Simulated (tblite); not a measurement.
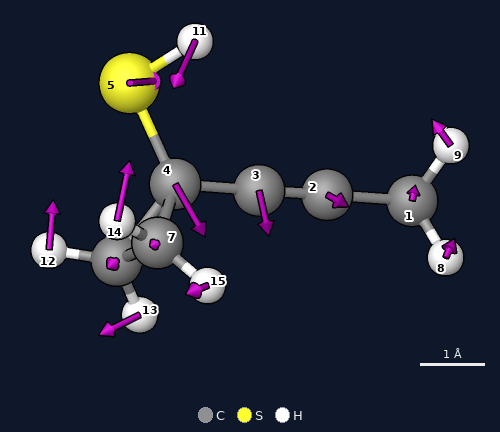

A relaxation of C$_{6}$H$_{8}$S. The starting structure is drawn; purple arrows show the displacements, 10 times their true length. The two geometries are superimposed by the best rigid fit.

The picture is a ball-and-stick view, seen at a tilt.

The calculation used tblite 0.8.0, GFN2-xTB geometry optimisation, gas phase. 

Describe the change and its energy.

The atom that moves furthest after the best rigid fit is an H atom (0.12 Å). By element the largest moves are H 0.12 Å, S 0.12 Å, C 0.10 Å. Near-neighbour distances that change, for instance: C–S 1.742 → 1.825 Å, C–C 1.478 → 1.445 Å, C–C 1.455 → 1.425 Å, C–C 1.522 → 1.503 Å. Bond angles that change, for instance: C–C–C 116.3° → 120.4°, C–C–C 116.6° → 120.5°, C–C–S 116.4° → 113.5°. After 43 geometry steps the energy has fallen by 0.139 eV.

Run time: the GFN2-xTB geometry optimisation behind this (15 atoms in its input) took 0.18 s on one thread of Arm Neoverse V2, with a peak memory of 0.18 GiB. The host was shared, so the time is rough.
